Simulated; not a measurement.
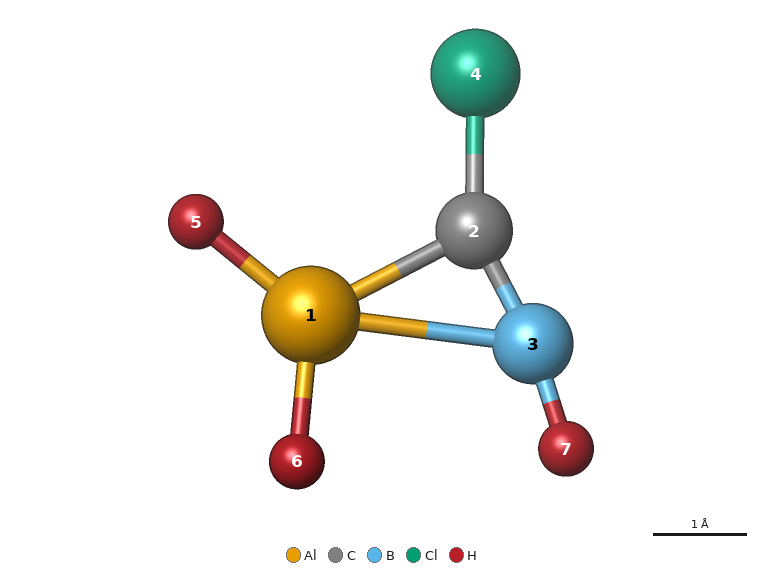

Orthographic view. Depth is shown by fading: the farther an atom, the more it takes the colour of the background. The computed structure is the end point of a PBE-D4/def2-SVP optimisation. No frequency run is at hand to confirm it as a minimum.

Write a Z-matrix (Å, degrees) in the order of the atom numbers, with these reference atoms: 2 to 1; 3 to 2, 1; 4 to 2, 3, 1; 5 to 1, 2, 3; 6 to 1, 5, 2; 7 to 3, 1, 5.

```
Al 
C    1   2.000
B    2   1.374   1    89.3
Cl   2   1.705   3   152.1   1   180.0
H    1   1.593   2   113.0   3   180.0
H    1   1.597   5   123.5   2   180.0
H    3   1.194   1   114.1   5   180.0
```

Run time: the run behind this (7 atoms in its input) took 14 s of wall time on 2 threads of Arm Neoverse V2. The host was shared with other jobs. The program was a development build.
